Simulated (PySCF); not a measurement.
## Run report: C8H8O4, NMR shielding calculation

The run: NMR shielding calculation of C8H8O4. Method and program: GIAO WP04/6-31G* NMR shielding, non-relativistic, gas phase (PySCF 2.14.0).

The geometry comes from this level: GFN2-xTB. Figures and captions count atoms from 1; the log counts them from 0 in places.

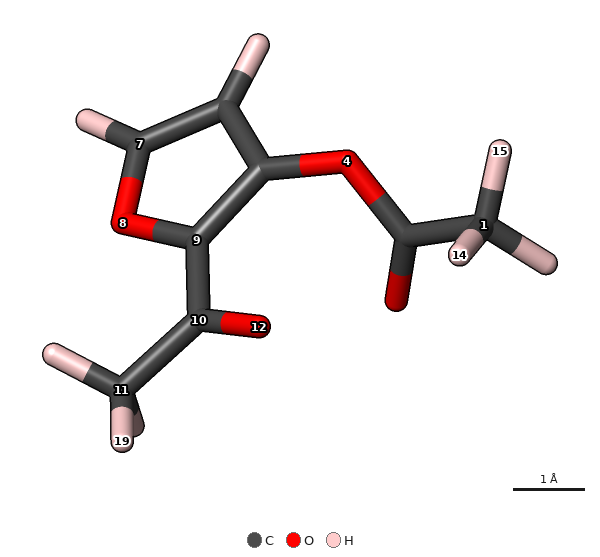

Fig. 1: The structure as given in the input (stick view, seen at a tilt; atoms are numbered from 1 in the order of the input).

### Results in brief

- outcome: converged
- total energy: −623.779356 hartree
- HOMO: −7.97 eV
- LUMO: −3.48 eV
- dipole moment: 2.97 D
- isotropic shielding, C: 14.2 to 164.2 ppm
- isotropic shielding, O: −188.8 to 125.1 ppm
- isotropic shielding, H: 25.7 to 30.9 ppm
- hardware: 1 CPU thread, shared host
- wall time: 56 s
- peak memory: 0.93 GiB

### The input
```
{"job": {"xc": "WP04", "basis": "6-31G*", "kind": "nmr", "pop": true}, "charge": 0, "multiplicity": 1}
C      3.040836    -1.252251    -0.626990
C      1.851606    -0.370802    -0.842992
O      1.219858    -0.254449    -1.851998
O      1.574287     0.332666     0.292166
C      0.371790     0.968749     0.361582
C      0.154587     2.337874     0.635510
C     -1.200060     2.496579     0.606538
O     -1.821674     1.348839     0.332590
C     -0.874584     0.393099     0.181616
C     -1.223347    -1.003803    -0.083023
C     -2.668718    -1.239923    -0.421081
O     -0.390638    -1.882523    -0.024326
H      3.537835    -1.445048    -1.572636
H      2.670864    -2.193953    -0.223535
H      3.721509    -0.806566     0.091707
H      0.900241     3.080641     0.826155
H     -1.813887     3.362660     0.760505
H     -2.876082    -0.795853    -1.393066
H     -2.869758    -2.306469    -0.460935
H     -3.309815    -0.758788     0.313202
```

The first line tells a small driver script what to run in PySCF; the rest is the geometry in Å.

Run as:
```bash
OMP_NUM_THREADS=1 python <driver script> task.json out
```

### What the program printed
```
coarse grid: 17992 points
cycle   1  E = -623.3848207131  dE =  2.450e+00  |g| = 1.642e+00  |ddm| = 4.907e+00
cycle   2  E = -620.3310288696  dE =  3.054e+00  |g| = 3.754e+00  |ddm| = 4.607e+00
cycle   3  E = -623.6404812671  dE = -3.309e+00  |g| = 1.034e+00  |ddm| = 4.149e+00
cycle   4  E = -623.9074522462  dE = -2.670e-01  |g| = 2.367e-01  |ddm| = 1.273e+00
cycle   5  E = -623.9136389903  dE = -6.187e-03  |g| = 1.590e-01  |ddm| = 3.228e-01
cycle   6  E = -623.9189900168  dE = -5.351e-03  |g| = 5.518e-02  |ddm| = 1.788e-01
cycle   7  E = -623.9196982142  dE = -7.082e-04  |g| = 1.745e-02  |ddm| = 5.514e-02
cycle   8  E = -623.9197532705  dE = -5.506e-05  |g| = 8.115e-03  |ddm| = 1.852e-02
cycle   9  E = -623.9197653155  dE = -1.205e-05  |g| = 2.999e-03  |ddm| = 9.027e-03
cycle  10  E = -623.9197668596  dE = -1.544e-06  |g| = 1.495e-03  |ddm| = 3.739e-03
final grid: 177472 points
cycle  11  E = -623.7793272409  dE = -5.525e-05  |g| = 1.098e-02  |ddm| = 4.239e-02
cycle  12  E = -623.7792744145  dE =  5.283e-05  |g| = 1.957e-02  |ddm| = 2.378e-02
cycle  13  E = -623.7793524720  dE = -7.806e-05  |g| = 4.110e-03  |ddm| = 1.713e-02
cycle  14  E = -623.7793558857  dE = -3.414e-06  |g| = 7.292e-04  |ddm| = 3.991e-03
cycle  15  E = -623.7793559830  dE = -9.734e-08  |g| = 1.913e-04  |ddm| = 6.979e-04
cycle  16  E = -623.7793559885  dE = -5.515e-09  |g| = 9.487e-05  |ddm| = 2.241e-04
cycle  17  E = -623.7793559904  dE = -1.882e-09  |g| = 3.586e-05  |ddm| = 1.096e-04
cycle  18  E = -623.7793559907  dE = -2.667e-10  |g| = 9.782e-06  |ddm| = 3.549e-05
```

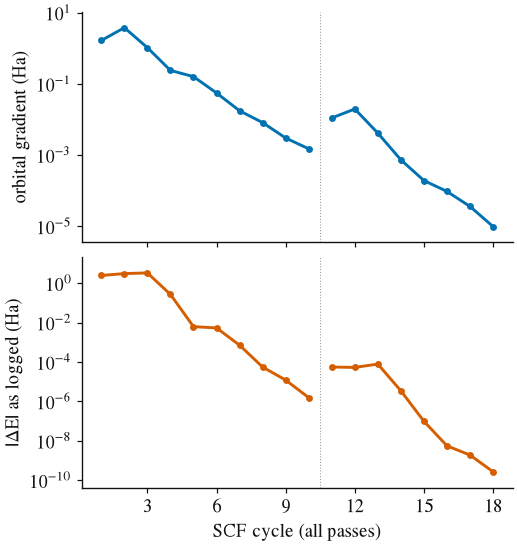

Fig. 2: Convergence of the self-consistent field: orbital gradient and size of the energy change against the SCF cycle. The dotted line marks the change from a coarse to the final integration grid. The first 10 cycles use a coarse grid, the final grid takes over at cycle 11, and the field converges after 18 cycles in all.

```
converged SCF energy = -623.7793559907

GIAO shielding tensors (ppm)
atom      isotropic    diamagn.    paramagn.     s11        s22        s33       span
  0 C      164.224     255.083     -90.858    147.372    156.021    189.280     41.908
  1 C       29.070     248.676    -219.606    -72.367     75.273     84.303    156.669
  2 O      -61.566     405.456    -467.022   -314.347   -171.905    301.554    615.901
  3 O      125.124     408.033    -282.909     -5.568    133.550    247.388    252.956
  4 C       46.259     258.410    -212.151     -7.420     39.345    106.850    114.270
  5 C       83.024     262.152    -179.128     17.483     73.044    158.546    141.063
  6 C       53.746     259.011    -205.266    -16.846     59.472    118.611    135.457
  7 O       85.745     402.680    -316.935    -37.714     29.858    265.090    302.805
  8 C       47.981     262.953    -214.972    -13.966     42.526    115.385    129.351
  9 C       14.163     250.635    -236.472    -64.926      2.424    104.990    169.916
 10 C      159.940     256.311     -96.372    145.445    148.024    186.350     40.906
 11 O     -188.763     408.450    -597.212   -668.361   -265.525    367.598   1035.959
 12 H       30.758      27.977       2.781     27.422     29.313     35.541      8.119
 13 H       30.014      31.313      -1.299     26.904     29.318     33.818      6.914
 14 H       30.646      30.430       0.216     26.682     30.705     34.551      7.868
 15 H       26.744      30.151      -3.407     24.604     27.000     28.629      4.025
 16 H       25.681      28.305      -2.624     22.717     26.878     27.449      4.733
 17 H       30.447      31.372      -0.925     27.912     29.866     33.564      5.652
 18 H       30.911      29.446       1.465     27.510     29.972     35.250      7.740
 19 H       30.124      31.069      -0.945     25.978     31.372     33.020      7.042
```

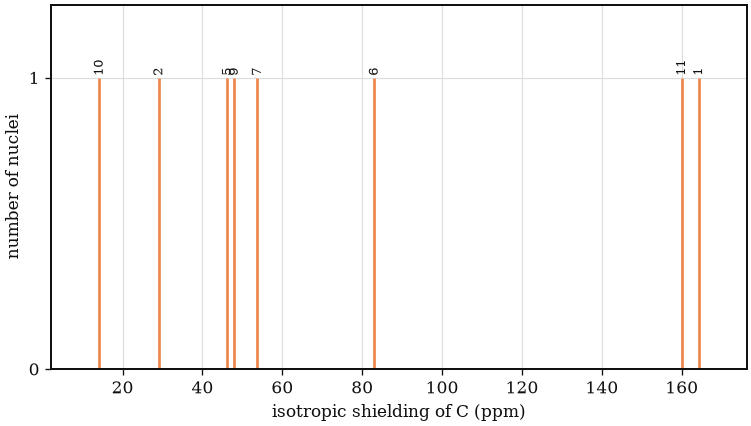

Fig. 3: Isotropic shieldings of the carbon nuclei in this fixed geometry, labelled by atom number; shielding grows to the right, so chemical shift grows to the left. The least shielded is C10 (14.2 ppm), the most shielded C1 (164.2 ppm).

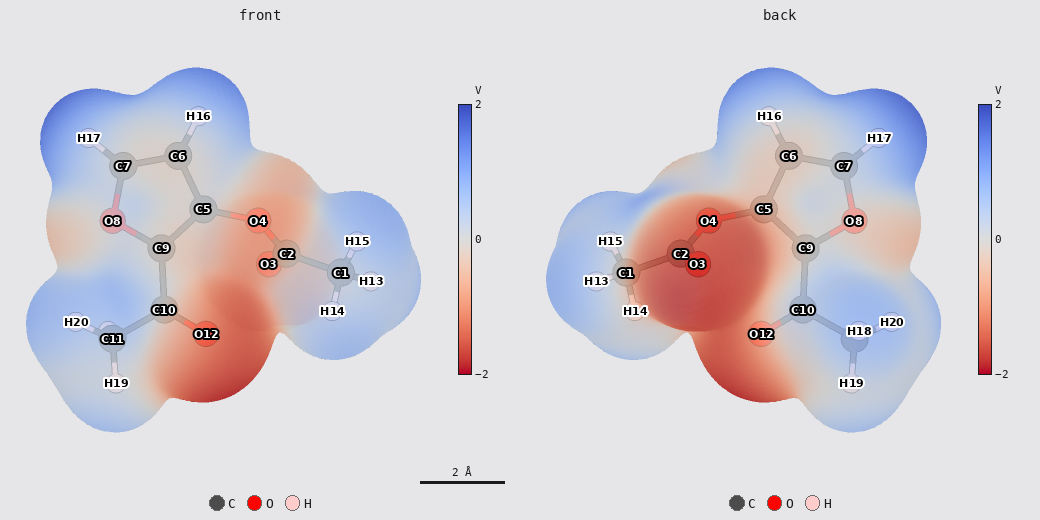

Fig. 4: The electrostatic potential painted on the density surface at 0.002 e/bohr³, seen face on and from behind; the colour scale runs from red (negative) to blue (positive). Its dipole moment is 2.97 D.

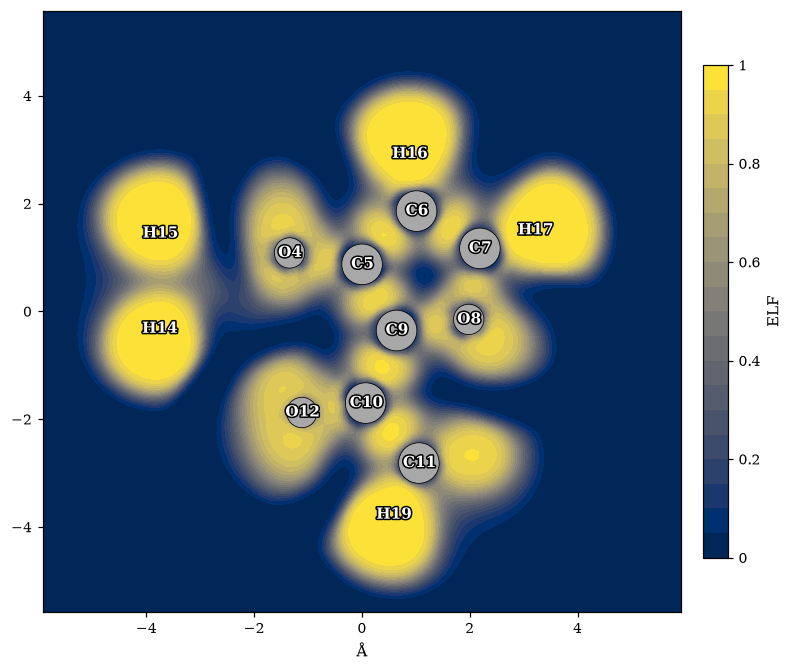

Fig. 5: ELF on the plane of atoms O4, C5 and C9. Grey discs, where drawn, cover atomic cores. Atoms in the plane: O, C and H. C–O (1.21 Å): the ELF peaks at about 0.85 between the atoms (a multiple bond by its length, whose ELF region spreads away from the axis).

Hardware used: one thread of Arm Neoverse V1. The machine was shared with other jobs.
